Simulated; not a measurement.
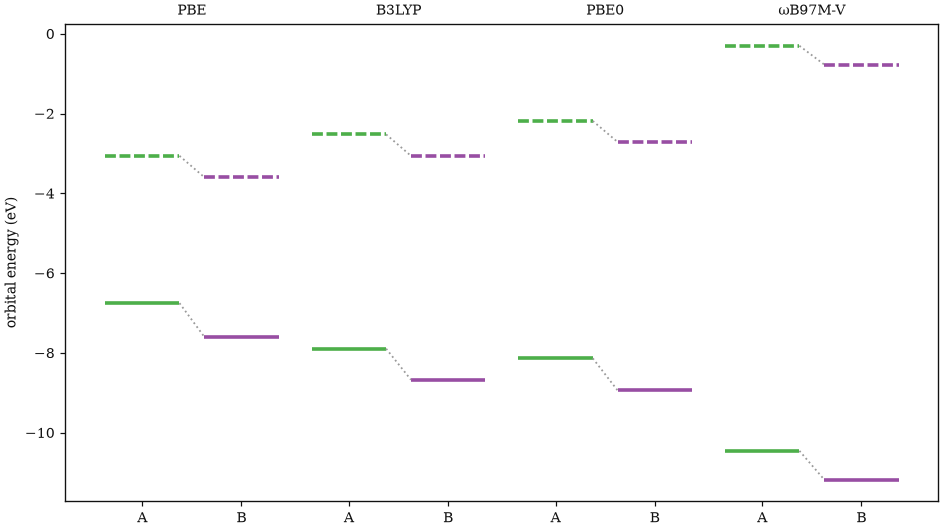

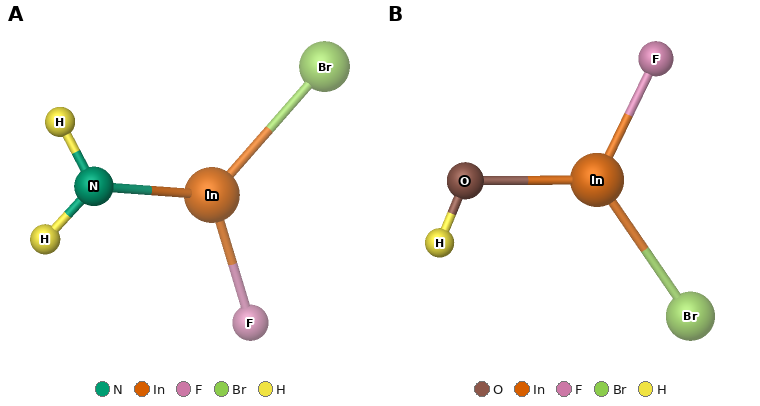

One change: A, InNH₂BrF (SMILES [NH2][In]([F])[Br]), becomes B, InHOBrF (SMILES [OH][In]([F])[Br]). NH₂ on In is replaced by OH. HOMO (solid) and LUMO (dashed) computed in def2-TZVPP at PBE0-D4/def2-TZVP geometries, both minima by their frequencies, gas phase.

> What does the change do to HOMO and LUMO?

PBE: the HOMO falls by 0.84 eV, the LUMO falls by 0.53 eV, and the separation goes from 3.69 to 4.00 eV. B3LYP: the HOMO falls by 0.78 eV, the LUMO falls by 0.54 eV, and the separation goes from 5.37 to 5.61 eV. PBE0: the HOMO falls by 0.80 eV, the LUMO falls by 0.53 eV, and the separation goes from 5.95 to 6.23 eV. ωB97M-V: the HOMO falls by 0.72 eV, the LUMO falls by 0.47 eV, and the separation goes from 10.15 to 10.40 eV.

> Do the functionals agree on the effect?

They agree on the direction for both levels; the HOMO shift lies between −0.84 and −0.72 eV and the LUMO shift between −0.54 and −0.47 eV, while the separations themselves differ by up to 6.5 eV between functionals.

Note: core potentials past krypton; spin-orbit coupling is left out, and with In it can shift these values.
